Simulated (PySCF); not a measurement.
C6H16O3Si (SMILES [H][Si](OCC)(OCC)OCC)

```xyz
26

Si    0.0179    0.0240    0.7018
H     0.1178    0.0315    2.1890
O     1.5127    0.1839    0.0292
C     2.3581    1.3035    0.1599
C     3.6673    1.0272   -0.5395
H     1.8689    2.1935   -0.2759
H     2.5386    1.5273    1.2295
H     4.3415    1.8935   -0.4623
H     4.1670    0.1546   -0.0927
H     3.4933    0.8126   -1.6043
O    -0.9277    1.2656    0.1794
C    -2.3239    1.3711    0.3432
C    -2.8223    2.5974   -0.3837
H    -2.8169    0.4634   -0.0493
H    -2.5785    1.4381    1.4187
H    -3.9116    2.7028   -0.2689
H    -2.3400    3.5032    0.0132
H    -2.5876    2.5282   -1.4562
O    -0.6406   -1.3849    0.1640
C    -0.0308   -2.6550    0.2072
C    -0.9148   -3.6597   -0.4928
H     0.9609   -2.6112   -0.2778
H     0.1366   -2.9631    1.2573
H    -0.4540   -4.6589   -0.4809
H    -1.8961   -3.7213    0.0010
H    -1.0772   -3.3613   -1.5391
```

Geometry: PBE0-D3(BJ)/def2-SVP.

All numbers below come from CAM-B3LYP/def2-SVPD, SCF density, gas phase (PySCF).

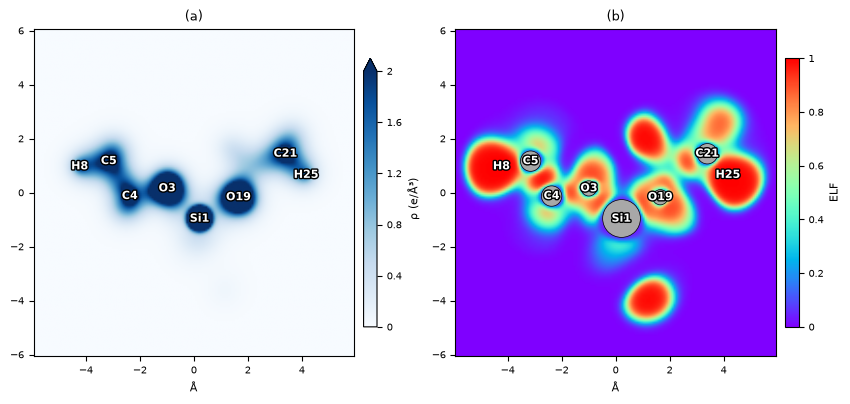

Figure 1. (a) total electron density; (b) ELF on the plane of atoms O3, C4 and C5. Grey discs cover the atomic cores in the ELF map.

### What do the fields say about this system?

The plane passes through Si, O, C and H nuclei. C–O (1.41 Å): the density is about 2 e/Å³ at the midpoint, with its minimum of 1.7 e/Å³ about 0.5 Å from C; the ELF peaks at about 0.90 between the atoms (a shared but strongly polarised pair). C–C (1.51 Å): the density is about 1.7 e/Å³ at the midpoint; the ELF peaks at about 0.95 between the atoms: a covalent bond. Si–O (1.65 Å): ρ at the midpoint is about 1.1 e/Å³; the ELF peaks at about 0.85 between the atoms: a polar covalent bond. C–H (1.10 Å): ρ at the midpoint is about 1.9 e/Å³; the ELF climbs to about 1 towards the hydrogen, as it does in any bond to H; a covalent bond by its length. The ELF also peaks beside O19 and O3, away from the bonds: lone-pair regions.

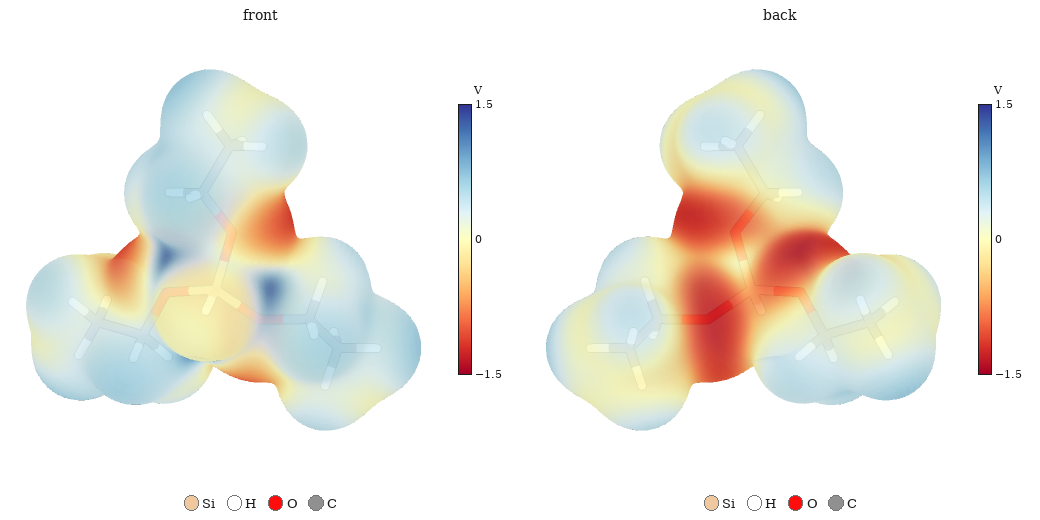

Figure 2. The molecular electrostatic potential painted on the density surface at 0.002 e/bohr³, seen from the front and from behind; the colour scale runs from red (negative) to blue (positive).

### Where is the surface potential most negative and most positive?

The most negative region (about −1.3 V) lies over O3, O11 and O19, the most positive (about +1.0 V) over Si1.

### How polar is the molecule by this calculation?

Its dipole moment is 0.75 D.

Cost: the TDDFT CAM-B3LYP/def2-SVPD run behind this (26 atoms in its input) took 65 s of wall time on 2 threads of AMD EPYC 9R45, with a peak memory of 2.3 GiB. The host was shared, so the time is rough.
